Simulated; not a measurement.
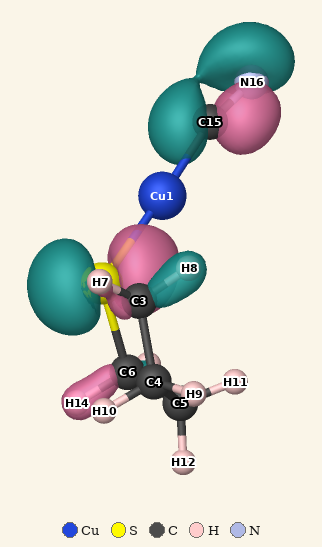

The picture shows: C5H8CuNS (Cu(THT)(CN)) (charge +1, doublet). The HOMO (β) at ±0.15 Å⁻³ᐟ² (teal and pink are the two phases), seen at an oblique angle.

Geometry: PBE-D4/def2-SVP.

Level of theory: UKS PBE0-D4/def2-TZVP.

Input

```
crystal:
  periodic: [false, false, false]
  atoms:
    - {symbol: Cu, position_ang: [1.111177, -1.208188, -2.073900]}
    - {symbol: S, position_ang: [0.874003, -0.952119, 0.134050]}
    - {symbol: C, position_ang: [-0.921369, -1.022383, 0.619397]}
    - {symbol: C, position_ang: [-1.157426, 0.248972, 1.437959]}
    - {symbol: C, position_ang: [-0.326658, 1.368052, 0.797550]}
    - {symbol: C, position_ang: [1.092886, 0.826745, 0.619904]}
    - {symbol: H, position_ang: [-1.078704, -1.972163, 1.167704]}
    - {symbol: H, position_ang: [-1.508748, -1.051286, -0.322724]}
    - {symbol: H, position_ang: [-2.240511, 0.487330, 1.450208]}
    - {symbol: H, position_ang: [-0.847520, 0.083163, 2.491198]}
    - {symbol: H, position_ang: [-0.751525, 1.658594, -0.186492]}
    - {symbol: H, position_ang: [-0.300483, 2.280170, 1.428081]}
    - {symbol: H, position_ang: [1.708610, 1.330295, -0.151741]}
    - {symbol: H, position_ang: [1.671309, 0.800244, 1.567416]}
    - {symbol: C, position_ang: [1.345536, -1.453344, -3.898250]}
    - {symbol: N, position_ang: [1.329435, -1.424072, -5.080360]}
basis:
  gaussian: {orbitals: def2-TZVP, initial_orbitals: start.molden}
total_charge: 1
magnetization: {spin_polarized: true, initial_magnetization: 1}
hamiltonian: {xc: pbe0, dispersion: d4}
scf: {omitted_lower_state_checks: [starts]}
output: {orbitals: {seedname: orbitals}}
```

Run with:

```sh
dft run in.yaml --threads 4 --pin off --events-out ev --progress --plain --max-ram 4787MiB
```

Question: Where does this orbital lie, and at what energy?

Answer: Its weight (Hirshfeld) is mainly on S2 (about 30 %), N16 (about 30 %), C15 (about 20 %) and Cu1 (about 5 %). Its energy is −12.88 eV.

Timing: the PBE0-D4/def2-TZVP single point behind this (16 atoms in its input) took 97 s of wall time on 4 threads of Arm Neoverse V2. The host was shared with other jobs. The program was a development build.
